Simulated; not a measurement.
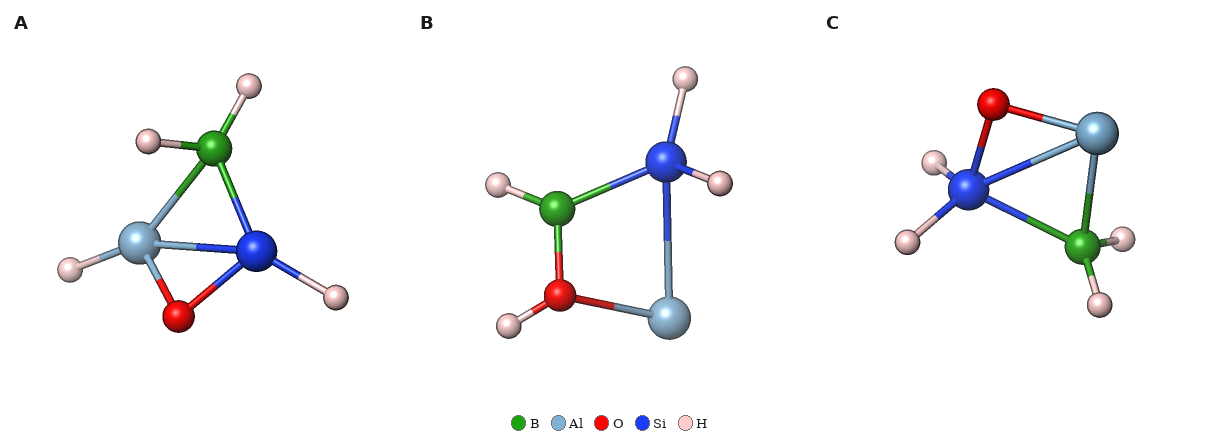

3 stationary structures of one formula. Geometries: PBE-D4/def2-SVP. Electronic energies: PBE-D4/def2-SVP, without zero-point energy. No frequency run is at hand to confirm each as a minimum. Each is one conformer, not always the lowest.

Rank them by energy, lowest first.

C is lowest (Cs); A lies 20.4 kJ/mol above it (C1), B lies 86.5 kJ/mol above it (C1).

Timing: 3 timed runs behind this (inputs of 8 atoms) took 18 to 33 s of wall time each, on 2 threads of Arm Neoverse V2. The hosts were shared with other jobs. The program was a development build.
